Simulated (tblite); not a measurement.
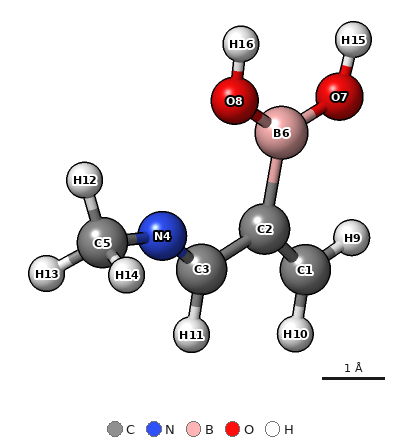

The structure (ball-and-stick view, seen at a tilt; atoms are numbered from 1 in the order of the input). Bond lengths as drawn: B–C 1.61 Å, B–O 1.33 to 1.34 Å, C–C 1.33 to 1.46 Å, C–H 1.08 to 1.10 Å, C–N 1.24 to 1.37 Å and H–O 0.96 Å.

**Run report: C4H8BNO2 (charge +1), frequency calculation**

C4H8BNO2, charge +1, multiplicity 2, computed with GFN2-xTB harmonic vibrations, gas phase (tblite 0.8.0).

It belongs to a series of runs on one base structure; here: electron removed.

Input:
```
{"job": {"kind": "ir", "xc": "GFN2-xTB", "basis": "xTB"}, "charge": 1, "multiplicity": 2}
C     -1.536796    -1.348063    -1.359341
C     -0.785977    -0.606586    -0.542897
C      0.589633    -0.258490    -0.876310
N      1.335067     0.437106    -0.179298
C      2.573971     1.007711    -0.008222
B     -1.338405    -0.044880     0.864145
O     -2.598754    -0.358860     1.155031
O     -0.454865     0.672255     1.573583
H     -2.551856    -1.578714    -1.078133
H     -1.197282    -1.743739    -2.304334
H      0.927421    -0.675118    -1.836679
H      2.671637     1.315401     1.040209
H      3.385737     0.300529    -0.221100
H      2.676418     1.903001    -0.629599
H     -3.003712    -0.062562     1.971691
H     -0.699836     1.049954     2.419844
```

The first line tells a small driver script what to run in tblite; the rest is the geometry in Å.

Hardware: 1 CPU thread, shared host.

Run as:
```bash
OMP_NUM_THREADS=1 python <driver script> task.json out
```

The program's output:
```
mode    cm-1     km/mol
  1     -40.7      0.46
  2      53.6      0.07
  3      94.8      0.49
  4     103.8      5.51
  5     187.1      1.01
  6     197.4     23.43
  7     278.0     30.11
  8     301.8     20.46
  9     348.8      4.74
 10     430.2     22.39
 11     472.3     29.95
 12     542.1     12.57
 13     559.1      6.67
 14     586.0    250.85
 15     615.0    154.55
 16     656.4     46.82
 17     789.6      6.44
 18     853.2    209.90
 19     901.3      6.55
 20     922.4     96.53
 21     945.5     37.02
 22    1011.3     14.99
 23    1032.2     19.16
 24    1082.6     60.20
 25    1154.1     61.83
 26    1170.7     10.65
 27    1204.9    151.79
 28    1337.8     73.09
 29    1353.7    119.28
 30    1355.4    204.21
 31    1367.8    113.65
 32    1377.6     39.14
 33    1590.1     38.45
 34    1831.5     47.09
 35    2791.9     14.78
 36    2904.0      7.62
 37    2931.2     28.79
 38    2958.2     25.02
 39    3080.2     19.16
 40    3117.6     33.82
 41    3587.2      6.73
 42    3596.8     92.13
```

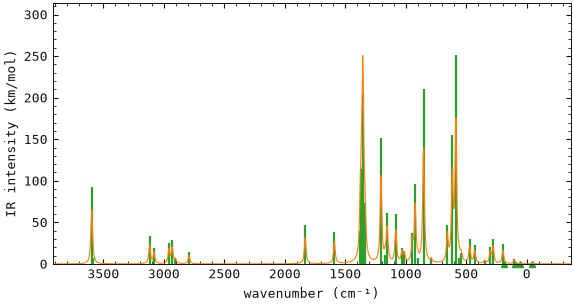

Harmonic infrared spectrum, unscaled: sticks (degenerate modes added up, dark ones marked on the axis) with a Lorentzian envelope of 16 cm⁻¹ full width, scaled to the tallest stick; imaginary modes are drawn at negative wavenumbers. 42 modes from 41i to 3597 cm⁻¹, 1 imaginary beyond 8i (41i cm⁻¹): not a clean minimum; so soft a mode can be a shallow saddle, an incomplete relaxation or noise of the force constants. The strongest line is at 586 cm⁻¹ (251 km/mol).

Key numbers:

| quantity | value |
| --- | --- |
| outcome | converged |
| total energy | −666.5176 eV |
| zero-point energy | 73.8730 kcal/mol |
| peak memory | 0.18 GiB |

Run time: the GFN2-xTB harmonic vibrations run behind this (16 atoms in its input) took 0.38 s (wall time) on one thread of Arm Neoverse V2. The machine was shared, so the time is rough.
